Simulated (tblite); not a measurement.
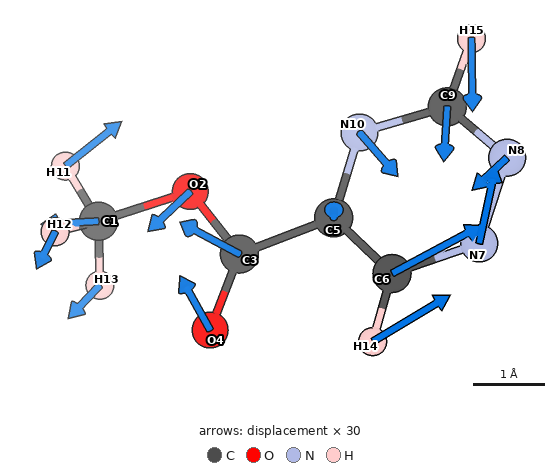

This is a relaxation of C₅H₅N₃O₂. The starting structure is drawn; blue arrows show the displacements, 30 times their true length. The two geometries are superimposed by the best rigid fit.

A ball-and-stick model, seen from a free direction.

The calculation used GFN2-xTB geometry optimisation, gas phase (tblite). 

What happened in the run?

Answer. The largest move after the best rigid fit is that of C6, 0.050 Å. By element the largest moves are C 0.050 Å, H 0.044 Å, N 0.040 Å, O 0.033 Å. Near-neighbour distances that change, for instance: N7–N8 1.360 → 1.301 Å, O2–C3 1.371 → 1.323 Å, C5–N10 1.355 → 1.323 Å, C5–C6 1.373 → 1.403 Å. Bond angles that change, for instance: C6–C5–N10 123.0° → 119.9°, H11–C1–H12 107.9° → 110.7°, C3–C5–C6 117.9° → 120.2°. Over 18 geometry steps the energy falls by 6.31 kcal/mol.
